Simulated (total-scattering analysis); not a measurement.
# Liquid CaF₂: partial g(r) and coordination numbers

72 atoms of liquid CaF₂ at 1750 K were simulated by ab initio molecular dynamics, DFT, PBE, Gaussian and plane waves, DZVP-MOLOPT-SR basis, GTH potentials, 400 Ry, CSVR thermostat, no spin, fixed volume, run in CP2K. The density is 2.52 g/cm³. All curves are averages over 0.8 ps. Such a short run of a small cell gives bond lengths well, but not slow rearrangements or the number of rare bonds. How it was made: a classical melt of ZrO2 with the elements renamed and the cell rescaled, then run at 2010 K with a minimal basis and set to 1750 K at once.

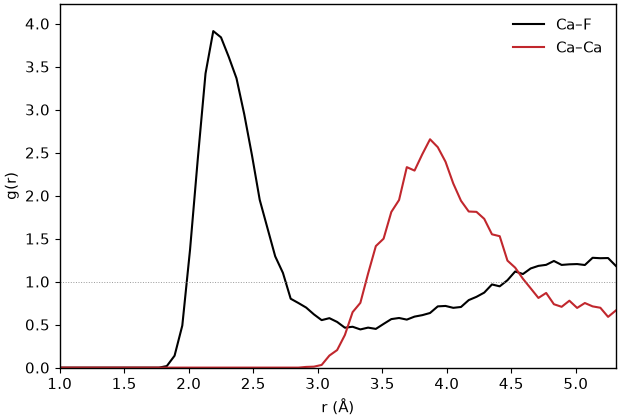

The Ca–F curve has its first peak at 2.21 Å and its first minimum at 3.36 Å. Counting up to there gives 7.00 F atoms around each Ca. The count from the other side follows from the composition: 7.00 × 0.333/0.667 = 3.50 Ca around each F. g(r) doesn't fall to zero there (it stays at 0.46), so the count depends somewhat on where the shell is taken to end. F–F is left out. Ca–Ca pairs mostly aren't bonded: their first peak is the distance between second neighbours. Where g is still large at the end of a shell, the count depends much on where that end is set.

| pair a–b | first peak (Å) | end of the first shell (Å) | g there | b around a | a around b |
| --- | --- | --- | --- | --- | --- |
| Ca–F | 2.21 | 3.36 | 0.46 | 7.00 | 3.50 |
| Ca–Ca | 3.87 | 5.26 | 0.66 | 11.61 | 11.61 |

Cost of the run (CP2K, dynamics, PBE, CaF2, 72 atoms, basis DZVP): 1.5 h of wall time on 4 MPI ranks of Arm Neoverse V2, shared host.
